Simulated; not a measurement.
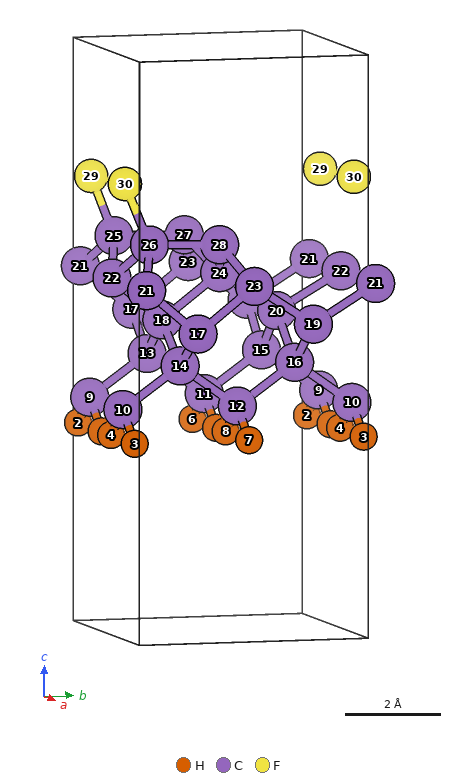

Fig. 1: The structure as given in the input (ball-and-stick view of the cell of the calculation, with the vacuum cut short, seen slightly off an axis; atoms are numbered from 1 in the order of the input).

# Molecular dynamics of C$_{10}$H$_{4}$F (part 1 of 3)

The run: molecular dynamics of C$_{10}$H$_{4}$F (slab, 30 atoms in the cell). Method and program: DFT LDA, scalar-relativistic, plane waves, PAW, PAW set soft_1, no spin polarisation.

The input holds or restrains some coordinates. It belongs to a series of runs on one base structure; here: dynamics from the last frame of the run before. Figures and captions count atoms from 1; the log counts them from 0 in places.

## Log
```
Warning: md: disabling space-group detection — thermal motion breaks the input geometry's symmetry, so no spatial operation reduces the k-mesh or symmetrises the density; time reversal is kept, so that k and −k are solved as one point where they differ and the mesh holds both, and exact exchange and, on two spinor components, a DFT+U term hold to it where the run has them: on two components no moment then forms, and a state that bears one, which a typed moment (crystal.atoms[].spin; refused beside efield: under a hybrid functional) reaches, can lie lower, under hf by electronvolts; crystal.symmetry.detect: false (a key that needs symmetry detection or time reversal refuses this as the deck is read) with time_reversal: false beside it drops time reversal too
Warning: [file] the record states the generating functional pbe (its physics header spells it `PBE`), which answers neither for hamiltonian.xc's functional nor for the lda family's — results may be inconsistent (PPs are generated against a specific XC)
Warning: [file] the record states the generating functional pbe (its physics header spells it `PBE`), which answers neither for hamiltonian.xc's functional nor for the lda family's — results may be inconsistent (PPs are generated against a specific XC)
Warning: [file] the record states the generating functional pbe (its physics header spells it `PBE`), which answers neither for hamiltonian.xc's functional nor for the lda family's — results may be inconsistent (PPs are generated against a specific XC)
Engine: dft, x86_64-unknown-linux-gnu
Pseudopotentials: kind: paw
Pseudopotential: H, paw, valence charge 1, recommended cutoff 420 eV (normal), [file]
Pseudopotential: C, paw, valence charge 4, recommended cutoff 420 eV (normal), [file]
Pseudopotential: F, paw, valence charge 7, recommended cutoff 420 eV (normal), [file]
Functional definition: SPW92
  exchange = slater_x
  correlation = pw_c
Crystal: 30 atoms, lattice volume = 437.525 Å³
Basis set: ecut = 420 eV, 8557 PW (Γ)
Bands: 81, of which v1, the nominal top of the filled ones, is band 51 counted from 1 (50 counted from 0)
Symmetry: 1 space group operations
k-points: 4
Non-local potential: H, projectors of the file, l = 0: 2, l = 1: 1
Non-local potential: C, projectors of the file, l = 0: 2, l = 1: 2, l = 2: 1
Non-local potential: F, projectors of the file, l = 0: 2, l = 1: 2, l = 2: 1
PAW form: soft (Blöchl's): semilocal exchange-correlation on the pseudo side does not see the compensation charge
PAW frozen core: C, regenerated for the run's functional, and the local potential with it (the file was generated under x = pbe(κ = 0.804, μ = 0.2195149727645171), c = pbe(β = 0.06672455060314922))
PAW frozen core: F, regenerated for the run's functional, and the local potential with it (the file was generated under x = pbe(κ = 0.804, μ = 0.2195149727645171), c = pbe(β = 0.06672455060314922))
PAW one-centre angular grid: H, 110 points (default); XC on 64 Gauss nodes
PAW one-centre angular grid: C, 110 points (default); XC on 64 Gauss nodes
PAW one-centre angular grid: F, 110 points (default); XC on 64 Gauss nodes
Initial density: superposition of atomic densities (neutral atoms: chi_scale 0, normalization atom)
Initial wavefunctions: pseudopotential atomic-orbital guess
Functional: x = slater, c = lda
SCF iter   1: F=—  HF=-6563.689541 eV  |F-HF|=—  |Δ(HF+E_count)|=         —  Δρ=9.04e-2  dr2=2.98e1  ethr=3.10e-3  ⟨swp⟩=8.0  Hψ=1775  notcnv=0  defer=72
preconditioner: auto → LDOS  [metal: Δε(μ)=0.024 eV  Ē_g=17.047 eV  σ=0.050 eV  W_gap=0.12  n_scr=74 (ndim 8)  ℏωp=17.9 eV  f_vac=0.552  D(μ)=7.06/eV (n_scr^D=36)  β→1.0]
SCF iter   2: F=—  HF=-6555.143353 eV  |F-HF|=—  |Δ(HF+E_count)|=    8.55e0  Δρ=5.03e-2  dr2=1.32e1  ethr=3.10e-3  ⟨swp⟩=4.8  Hψ=831  notcnv=0  defer=94
SCF iter   3: F=—  HF=-6551.478935 eV  |F-HF|=—  |Δ(HF+E_count)|=    3.66e0  Δρ=1.27e-2  dr2=6.70e-1  ethr=3.10e-3  ⟨swp⟩=4.0  Hψ=729  notcnv=0  defer=81
SCF iter   4: F=—  HF=-6551.421131 eV  |F-HF|=—  |Δ(HF+E_count)|=   5.78e-2  Δρ=6.79e-3  dr2=2.84e-1  ethr=6.57e-4  ⟨swp⟩=4.2  Hψ=531  notcnv=0  defer=81
SCF iter   5: F=—  HF=-6551.361134 eV  |F-HF|=—  |Δ(HF+E_count)|=   6.00e-2  Δρ=2.69e-3  dr2=7.64e-2  ethr=2.79e-4  ⟨swp⟩=2.2  Hψ=495  notcnv=0  defer=90
SCF iter   6: F=—  HF=-6551.353226 eV  |F-HF|=—  |Δ(HF+E_count)|=   7.91e-3  Δρ=1.65e-3  dr2=2.68e-2  ethr=7.49e-5  ⟨swp⟩=2.8  Hψ=404  notcnv=0  defer=90
SCF iter   7: F=—  HF=-6551.349214 eV  |F-HF|=—  |Δ(HF+E_count)|=   4.01e-3  Δρ=9.72e-4  dr2=5.93e-3  ethr=2.62e-5  ⟨swp⟩=2.0  Hψ=376  notcnv=0  defer=90
SCF iter   8: F=—  HF=-6551.348462 eV  |F-HF|=—  |Δ(HF+E_count)|=   7.52e-4  Δρ=5.35e-4  dr2=1.53e-3  ethr=5.82e-6  ⟨swp⟩=2.0  Hψ=402  notcnv=0  defer=90
SCF iter   9: F=—  HF=-6551.348332 eV  |F-HF|=—  |Δ(HF+E_count)|=   1.30e-4  Δρ=2.66e-4  dr2=4.49e-4  ethr=1.50e-6  ⟨swp⟩=2.0  Hψ=404  notcnv=0  defer=90
SCF iter  10: F=—  HF=-6551.348328 eV  |F-HF|=—  |Δ(HF+E_count)|=   4.57e-6  Δρ=1.32e-4  dr2=9.99e-5  ethr=4.40e-7  ⟨swp⟩=2.0  Hψ=401  notcnv=0  defer=90
SCF iter  11: F=—  HF=-6551.348325 eV  |F-HF|=—  |Δ(HF+E_count)|=   3.12e-6  Δρ=4.34e-5  dr2=9.65e-6  ethr=9.80e-8  ⟨swp⟩=2.0  Hψ=416  notcnv=0  defer=90
SCF iter  12: F=—  HF=-6551.348401 eV  |F-HF|=—  |Δ(HF+E_count)|=   7.66e-5  Δρ=1.63e-5  dr2=1.09e-6  ethr=9.46e-9  ⟨swp⟩=2.0  Hψ=486  notcnv=0  defer=90
SCF iter  13: F=—  HF=-6551.348402 eV  |F-HF|=—  |Δ(HF+E_count)|=   6.18e-7  Δρ=6.87e-6  dr2=2.10e-7  ethr=1.07e-9  ⟨swp⟩=2.0  Hψ=425  notcnv=0  defer=90
SCF iter  14: F=-6551.348402 eV  HF=-6551.348402 eV  |F-HF|=2.62e-8  |Δ(HF+E_count)|=   1.39e-7  Δρ=2.51e-6  dr2=2.85e-8  ethr=2.94e-11  ⟨swp⟩=4.0  Hψ=1273  notcnv=0
SCF 1 converged in 14 iterations: F = -6551.348402 eV  dr2 = 2.85e-8
  greatest PAW one-centre occupation: 0.928 electrons in one spin orbital (limit 2), on the F atom at site 29 (counted from 0), in its partial waves of l = 0
md step     0: t =     0.00 fs  T =   450.0 K  F+E_penalty+E_count = -6551.34840213 eV  E_kin = 0.814338 eV  (14 SCF iters)
Initial density: handed on by an earlier stage of this run
Initial wavefunctions: those handed on with the density
iter 1 solved again at ethr=2.59e-6 eV; its pass at ethr=3.10e-3 eV (dr2=2.64e-3 eV) is discarded
SCF iter   1: F=—  HF=-6551.357562 eV  |F-HF|=—  |Δ(HF+E_count)|=         —  Δρ=9.69e-4  dr2=2.57e-3  ethr=2.59e-6  ⟨swp⟩=7.8  Hψ=1729  notcnv=0  defer=1
preconditioner: auto → LDOS  [metal: Δε(μ)=0.065 eV  Ē_g=15.925 eV  σ=0.050 eV  W_gap=0.31  n_scr=74 (ndim 8)  ℏωp=17.9 eV  f_vac=0.578  D(μ)=5.69/eV (n_scr^D=28)  β→1.0]
SCF iter   2: F=—  HF=-6551.357090 eV  |F-HF|=—  |Δ(HF+E_count)|=   4.73e-4  Δρ=4.26e-4  dr2=8.66e-4  ethr=2.52e-6  ⟨swp⟩=2.2  Hψ=633  notcnv=0  defer=8
SCF iter   3: F=—  HF=-6551.356925 eV  |F-HF|=—  |Δ(HF+E_count)|=   1.65e-4  Δρ=1.73e-4  dr2=1.37e-4  ethr=8.49e-7  ⟨swp⟩=2.0  Hψ=594  notcnv=0  defer=8
SCF iter   4: F=—  HF=-6551.356900 eV  |F-HF|=—  |Δ(HF+E_count)|=   2.49e-5  Δρ=5.01e-5  dr2=1.52e-5  ethr=1.34e-7  ⟨swp⟩=2.0  Hψ=461  notcnv=0  defer=8
SCF iter   5: F=—  HF=-6551.356982 eV  |F-HF|=—  |Δ(HF+E_count)|=   8.15e-5  Δρ=2.44e-5  dr2=3.57e-6  ethr=1.49e-8  ⟨swp⟩=2.0  Hψ=437  notcnv=0  defer=8
SCF iter   6: F=—  HF=-6551.356984 eV  |F-HF|=—  |Δ(HF+E_count)|=   2.27e-6  Δρ=1.16e-5  dr2=7.86e-7  ethr=3.50e-9  ⟨swp⟩=2.5  Hψ=481  notcnv=0  defer=8
SCF iter   7: F=—  HF=-6551.356984 eV  |F-HF|=—  |Δ(HF+E_count)|=   1.67e-7  Δρ=4.78e-6  dr2=1.51e-7  ethr=7.71e-10  ⟨swp⟩=2.2  Hψ=458  notcnv=0  defer=8
SCF iter   8: F=—  HF=-6551.356984 eV  |F-HF|=—  |Δ(HF+E_count)|=   5.03e-8  Δρ=2.81e-6  dr2=5.87e-8  ethr=2.94e-11  ⟨swp⟩=5.0  Hψ=1082  notcnv=0
[...]
md step     1: t =     0.50 fs  T =   475.3 K  F+E_penalty+E_count = -6551.35698415 eV  E_kin = 0.860179 eV  (9 SCF iters)
[... from here on the SCF iterations and repeated set-up lines of each step are left out, up to the last step ...]
md step     2: t =     1.00 fs  T =   466.6 K  F+E_penalty+E_count = -6551.36427561 eV  E_kin = 0.844427 eV  (9 SCF iters)
md step     3: t =     1.50 fs  T =   475.8 K  F+E_penalty+E_count = -6551.37000770 eV  E_kin = 0.861011 eV  (8 SCF iters)
md step     4: t =     2.00 fs  T =   461.5 K  F+E_penalty+E_count = -6551.37332575 eV  E_kin = 0.835170 eV  (8 SCF iters)
md step     5: t =     2.50 fs  T =   465.1 K  F+E_penalty+E_count = -6551.37436185 eV  E_kin = 0.841582 eV  (6 SCF iters)
md step     6: t =     3.00 fs  T =   456.9 K  F+E_penalty+E_count = -6551.37430126 eV  E_kin = 0.826884 eV  (6 SCF iters)
md step     7: t =     3.50 fs  T =   457.9 K  F+E_penalty+E_count = -6551.37307610 eV  E_kin = 0.828693 eV  (5 SCF iters)
md step     8: t =     4.00 fs  T =   459.0 K  F+E_penalty+E_count = -6551.37035134 eV  E_kin = 0.830702 eV  (5 SCF iters)
md step     9: t =     4.50 fs  T =   449.3 K  F+E_penalty+E_count = -6551.36648903 eV  E_kin = 0.813079 eV  (5 SCF iters)
md step    10: t =     5.00 fs  T =   427.7 K  F+E_penalty+E_count = -6551.36208941 eV  E_kin = 0.774006 eV  (9 SCF iters)
md step    11: t =     5.50 fs  T =   428.7 K  F+E_penalty+E_count = -6551.35680746 eV  E_kin = 0.775803 eV  (5 SCF iters)
md step    12: t =     6.00 fs  T =   420.7 K  F+E_penalty+E_count = -6551.34973596 eV  E_kin = 0.761272 eV  (4 SCF iters)
md step    13: t =     6.50 fs  T =   412.2 K  F+E_penalty+E_count = -6551.34110192 eV  E_kin = 0.745941 eV  (5 SCF iters)
md step    14: t =     7.00 fs  T =   405.9 K  F+E_penalty+E_count = -6551.33094043 eV  E_kin = 0.734484 eV  (4 SCF iters)
md step    15: t =     7.50 fs  T =   379.3 K  F+E_penalty+E_count = -6551.31977723 eV  E_kin = 0.686319 eV  (6 SCF iters)
md step    16: t =     8.00 fs  T =   362.3 K  F+E_penalty+E_count = -6551.30853507 eV  E_kin = 0.655714 eV  (5 SCF iters)
md step    17: t =     8.50 fs  T =   352.8 K  F+E_penalty+E_count = -6551.29719118 eV  E_kin = 0.638354 eV  (4 SCF iters)
md step    18: t =     9.00 fs  T =   354.8 K  F+E_penalty+E_count = -6551.28503253 eV  E_kin = 0.641991 eV  (6 SCF iters)
md step    19: t =     9.50 fs  T =   356.2 K  F+E_penalty+E_count = -6551.27259319 eV  E_kin = 0.644610 eV  (4 SCF iters)
md step    20: t =    10.00 fs  T =   352.7 K  F+E_penalty+E_count = -6551.26125965 eV  E_kin = 0.638296 eV  (9 SCF iters)
md step    21: t =    10.50 fs  T =   358.6 K  F+E_penalty+E_count = -6551.25098100 eV  E_kin = 0.649022 eV  (5 SCF iters)
md step    22: t =    11.00 fs  T =   339.6 K  F+E_penalty+E_count = -6551.24123950 eV  E_kin = 0.614570 eV  (5 SCF iters)
md step    23: t =    11.50 fs  T =   332.8 K  F+E_penalty+E_count = -6551.23386556 eV  E_kin = 0.602317 eV  (5 SCF iters)
md step    24: t =    12.00 fs  T =   331.2 K  F+E_penalty+E_count = -6551.23064499 eV  E_kin = 0.599334 eV  (5 SCF iters)
md step    25: t =    12.50 fs  T =   338.1 K  F+E_penalty+E_count = -6551.23130552 eV  E_kin = 0.611868 eV  (4 SCF iters)
md step    26: t =    13.00 fs  T =   335.6 K  F+E_penalty+E_count = -6551.23519499 eV  E_kin = 0.607285 eV  (4 SCF iters)
md step    27: t =    13.50 fs  T =   351.7 K  F+E_penalty+E_count = -6551.24113562 eV  E_kin = 0.636444 eV  (5 SCF iters)
md step    28: t =    14.00 fs  T =   357.0 K  F+E_penalty+E_count = -6551.24896968 eV  E_kin = 0.645966 eV  (4 SCF iters)
md step    29: t =    14.50 fs  T =   351.8 K  F+E_penalty+E_count = -6551.25786962 eV  E_kin = 0.636578 eV  (6 SCF iters)
md step    30: t =    15.00 fs  T =   349.7 K  F+E_penalty+E_count = -6551.26518866 eV  E_kin = 0.632771 eV  (9 SCF iters)
md step    31: t =    15.50 fs  T =   360.7 K  F+E_penalty+E_count = -6551.27207307 eV  E_kin = 0.652762 eV  (5 SCF iters)
md step    32: t =    16.00 fs  T =   369.3 K  F+E_penalty+E_count = -6551.27946430 eV  E_kin = 0.668351 eV  (4 SCF iters)
md step    33: t =    16.50 fs  T =   371.3 K  F+E_penalty+E_count = -6551.28623734 eV  E_kin = 0.671852 eV  (6 SCF iters)
md step    34: t =    17.00 fs  T =   369.0 K  F+E_penalty+E_count = -6551.29145249 eV  E_kin = 0.667788 eV  (4 SCF iters)
md step    35: t =    17.50 fs  T =   371.3 K  F+E_penalty+E_count = -6551.29445340 eV  E_kin = 0.671976 eV  (6 SCF iters)
md step    36: t =    18.00 fs  T =   367.4 K  F+E_penalty+E_count = -6551.29462894 eV  E_kin = 0.664782 eV  (5 SCF iters)
md step    37: t =    18.50 fs  T =   345.4 K  F+E_penalty+E_count = -6551.29234249 eV  E_kin = 0.625047 eV  (6 SCF iters)
md step    38: t =    19.00 fs  T =   361.6 K  F+E_penalty+E_count = -6551.28895922 eV  E_kin = 0.654306 eV  (5 SCF iters)
md step    39: t =    19.50 fs  T =   378.0 K  F+E_penalty+E_count = -6551.28387921 eV  E_kin = 0.684018 eV  (5 SCF iters)
md step    40: t =    20.00 fs  T =   378.8 K  F+E_penalty+E_count = -6551.27635348 eV  E_kin = 0.685494 eV  (12 SCF iters)
md step    41: t =    20.50 fs  T =   359.1 K  F+E_penalty+E_count = -6551.26655437 eV  E_kin = 0.649884 eV  (6 SCF iters)
md step    42: t =    21.00 fs  T =   363.6 K  F+E_penalty+E_count = -6551.25594224 eV  E_kin = 0.657964 eV  (6 SCF iters)
md step    43: t =    21.50 fs  T =   360.5 K  F+E_penalty+E_count = -6551.24344891 eV  E_kin = 0.652395 eV  (5 SCF iters)
md step    44: t =    22.00 fs  T =   361.3 K  F+E_penalty+E_count = -6551.22895017 eV  E_kin = 0.653783 eV  (5 SCF iters)
md step    45: t =    22.50 fs  T =   333.5 K  F+E_penalty+E_count = -6551.21490739 eV  E_kin = 0.603601 eV  (5 SCF iters)
md step    46: t =    23.00 fs  T =   317.8 K  F+E_penalty+E_count = -6551.20162400 eV  E_kin = 0.575082 eV  (7 SCF iters)
md step    47: t =    23.50 fs  T =   297.6 K  F+E_penalty+E_count = -6551.19024269 eV  E_kin = 0.538594 eV  (5 SCF iters)
md step    48: t =    24.00 fs  T =   304.9 K  F+E_penalty+E_count = -6551.18311797 eV  E_kin = 0.551848 eV  (5 SCF iters)
md step    49: t =    24.50 fs  T =   308.5 K  F+E_penalty+E_count = -6551.18026625 eV  E_kin = 0.558229 eV  (6 SCF iters)
md step    50: t =    25.00 fs  T =   303.1 K  F+E_penalty+E_count = -6551.18150481 eV  E_kin = 0.548514 eV  (11 SCF iters)
md step    51: t =    25.50 fs  T =   312.2 K  F+E_penalty+E_count = -6551.18507147 eV  E_kin = 0.564899 eV  (5 SCF iters)
md step    52: t =    26.00 fs  T =   310.0 K  F+E_penalty+E_count = -6551.18892032 eV  E_kin = 0.560967 eV  (5 SCF iters)
md step    53: t =    26.50 fs  T =   322.3 K  F+E_penalty+E_count = -6551.19308840 eV  E_kin = 0.583214 eV  (4 SCF iters)
md step    54: t =    27.00 fs  T =   319.3 K  F+E_penalty+E_count = -6551.19861931 eV  E_kin = 0.577840 eV  (6 SCF iters)
md step    55: t =    27.50 fs  T =   327.7 K  F+E_penalty+E_count = -6551.20556153 eV  E_kin = 0.593014 eV  (6 SCF iters)
md step    56: t =    28.00 fs  T =   322.9 K  F+E_penalty+E_count = -6551.21281682 eV  E_kin = 0.584381 eV  (5 SCF iters)
md step    57: t =    28.50 fs  T =   324.7 K  F+E_penalty+E_count = -6551.22104669 eV  E_kin = 0.587573 eV  (6 SCF iters)
md step    58: t =    29.00 fs  T =   345.2 K  F+E_penalty+E_count = -6551.23001570 eV  E_kin = 0.624757 eV  (6 SCF iters)
md step    59: t =    29.50 fs  T =   347.7 K  F+E_penalty+E_count = -6551.23909431 eV  E_kin = 0.629186 eV  (6 SCF iters)
md step    60: t =    30.00 fs  T =   350.6 K  F+E_penalty+E_count = -6551.24779329 eV  E_kin = 0.634543 eV  (10 SCF iters)
md step    61: t =    30.50 fs  T =   351.8 K  F+E_penalty+E_count = -6551.25486014 eV  E_kin = 0.636594 eV  (5 SCF iters)
md step    62: t =    31.00 fs  T =   351.5 K  F+E_penalty+E_count = -6551.26041246 eV  E_kin = 0.636148 eV  (4 SCF iters)
md step    63: t =    31.50 fs  T =   357.9 K  F+E_penalty+E_count = -6551.26605668 eV  E_kin = 0.647757 eV  (4 SCF iters)
md step    64: t =    32.00 fs  T =   361.1 K  F+E_penalty+E_count = -6551.27249704 eV  E_kin = 0.653545 eV  (5 SCF iters)
md step    65: t =    32.50 fs  T =   370.8 K  F+E_penalty+E_count = -6551.27936051 eV  E_kin = 0.671035 eV  (6 SCF iters)
md step    66: t =    33.00 fs  T =   373.2 K  F+E_penalty+E_count = -6551.28582970 eV  E_kin = 0.675269 eV  (5 SCF iters)
md step    67: t =    33.50 fs  T =   372.3 K  F+E_penalty+E_count = -6551.28997308 eV  E_kin = 0.673688 eV  (6 SCF iters)
md step    68: t =    34.00 fs  T =   376.3 K  F+E_penalty+E_count = -6551.29126393 eV  E_kin = 0.680899 eV  (5 SCF iters)
md step    69: t =    34.50 fs  T =   368.5 K  F+E_penalty+E_count = -6551.29089731 eV  E_kin = 0.666898 eV  (4 SCF iters)
md step    70: t =    35.00 fs  T =   356.9 K  F+E_penalty+E_count = -6551.28909672 eV  E_kin = 0.645836 eV  (9 SCF iters)
md step    71: t =    35.50 fs  T =   369.3 K  F+E_penalty+E_count = -6551.28589939 eV  E_kin = 0.668327 eV  (5 SCF iters)
md step    72: t =    36.00 fs  T =   352.3 K  F+E_penalty+E_count = -6551.28223993 eV  E_kin = 0.637612 eV  (4 SCF iters)
md step    73: t =    36.50 fs  T =   355.4 K  F+E_penalty+E_count = -6551.27831332 eV  E_kin = 0.643105 eV  (4 SCF iters)
md step    74: t =    37.00 fs  T =   356.2 K  F+E_penalty+E_count = -6551.27426057 eV  E_kin = 0.644598 eV  (4 SCF iters)
md step    75: t =    37.50 fs  T =   334.6 K  F+E_penalty+E_count = -6551.27077975 eV  E_kin = 0.605451 eV  (6 SCF iters)
md step    76: t =    38.00 fs  T =   339.0 K  F+E_penalty+E_count = -6551.26796458 eV  E_kin = 0.613411 eV  (4 SCF iters)
md step    77: t =    38.50 fs  T =   345.1 K  F+E_penalty+E_count = -6551.26523572 eV  E_kin = 0.624511 eV  (5 SCF iters)
md step    78: t =    39.00 fs  T =   329.3 K  F+E_penalty+E_count = -6551.26437369 eV  E_kin = 0.596002 eV  (5 SCF iters)
md step    79: t =    39.50 fs  T =   335.5 K  F+E_penalty+E_count = -6551.26727834 eV  E_kin = 0.607177 eV  (6 SCF iters)
md step    80: t =    40.00 fs  T =   350.6 K  F+E_penalty+E_count = -6551.27328747 eV  E_kin = 0.634546 eV  (9 SCF iters)
md step    81: t =    40.50 fs  T =   347.1 K  F+E_penalty+E_count = -6551.28104054 eV  E_kin = 0.628081 eV  (5 SCF iters)
md step    82: t =    41.00 fs  T =   344.6 K  F+E_penalty+E_count = -6551.28927985 eV  E_kin = 0.623576 eV  (5 SCF iters)
md step    83: t =    41.50 fs  T =   363.3 K  F+E_penalty+E_count = -6551.29781813 eV  E_kin = 0.657397 eV  (5 SCF iters)
md step    84: t =    42.00 fs  T =   368.8 K  F+E_penalty+E_count = -6551.30547738 eV  E_kin = 0.667339 eV  (5 SCF iters)
md step    85: t =    42.50 fs  T =   371.0 K  F+E_penalty+E_count = -6551.31253472 eV  E_kin = 0.671361 eV  (5 SCF iters)
md step    86: t =    43.00 fs  T =   366.6 K  F+E_penalty+E_count = -6551.31908442 eV  E_kin = 0.663468 eV  (4 SCF iters)
md step    87: t =    43.50 fs  T =   367.4 K  F+E_penalty+E_count = -6551.32443608 eV  E_kin = 0.664940 eV  (4 SCF iters)
md step    88: t =    44.00 fs  T =   351.3 K  F+E_penalty+E_count = -6551.32916103 eV  E_kin = 0.635707 eV  (6 SCF iters)
md step    89: t =    44.50 fs  T =   362.8 K  F+E_penalty+E_count = -6551.33242651 eV  E_kin = 0.656478 eV  (6 SCF iters)
md step    90: t =    45.00 fs  T =   363.3 K  F+E_penalty+E_count = -6551.33194502 eV  E_kin = 0.657480 eV  (9 SCF iters)
md step    91: t =    45.50 fs  T =   369.3 K  F+E_penalty+E_count = -6551.32794260 eV  E_kin = 0.668356 eV  (4 SCF iters)
md step    92: t =    46.00 fs  T =   371.6 K  F+E_penalty+E_count = -6551.32115794 eV  E_kin = 0.672451 eV  (7 SCF iters)
md step    93: t =    46.50 fs  T =   378.4 K  F+E_penalty+E_count = -6551.31187862 eV  E_kin = 0.684821 eV  (7 SCF iters)
md step    94: t =    47.00 fs  T =   379.9 K  F+E_penalty+E_count = -6551.30061483 eV  E_kin = 0.687506 eV  (5 SCF iters)
automatic band count: iteration 1 solves 59 bands in place of 81: the levels show a gap, and the empty bands left out lie too high to hold charge; the band table lists the bands solved (type scf.n_extra_bands for more)
preconditioner: auto → LDOS  [insulator: Δε(μ)=0.228 eV  Ē_g=13.305 eV  σ=0.050 eV  W_gap=0.53  n_scr=74 (ndim 8)  ℏωp=17.9 eV  f_vac=0.58
[...]
SCF 301 converged in 11 iterations: F = -6550.939615 eV  dr2 = 2.66e-8
md step   300: t =   150.00 fs  T =   416.1 K  F+E_penalty+E_count = -6550.93961509 eV  E_kin = 0.752966 eV  (11 SCF iters)
```

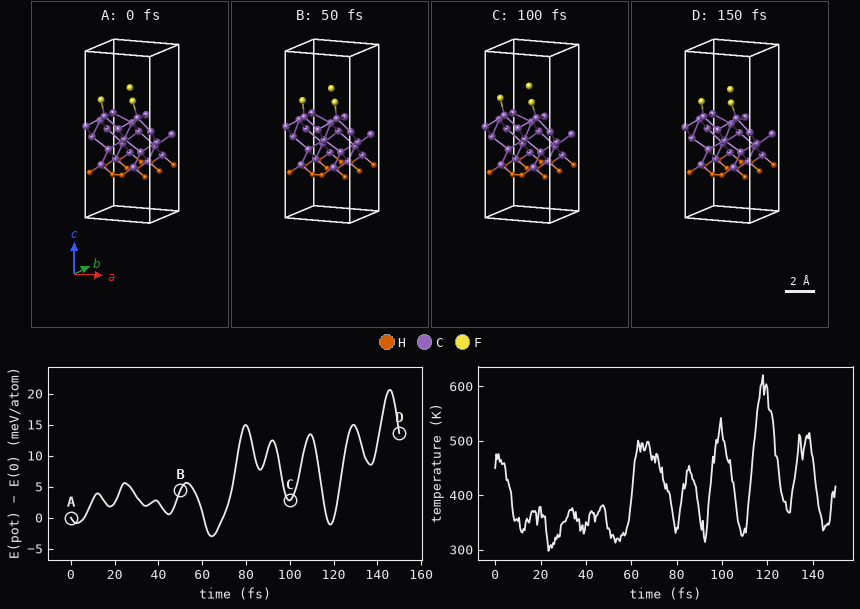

Fig. 2: Frames of the molecular dynamics (ball-and-stick, simulation cell, with the vacuum cut short, seen slightly off an axis) above the curves, on which the letters mark them. The trajectory kept here has 301 frames over 150 fs. The temperature starts at 450 K, ranges from 298 to 620 K and averages 432 K over the second half. The potential energy ends 13.6 meV/atom above its first value. With the common drift removed, the root-mean-square displacement is 0.08 Å, and F30 has moved furthest (0.22 Å).

Timing: the LDA dynamics run behind this (30 atoms in its input) needed 12 min of wall time on one thread of Intel Xeon 6975P-C (Granite Rapids), with a peak memory of 0.67 GiB. Command: `dft run input.yaml --threads 1 --pin off --max-ram 3072MiB --backend cpu --events-out ev --progress --plain --runs-dir out`. The host was shared, so the time is rough. The program was a development build.
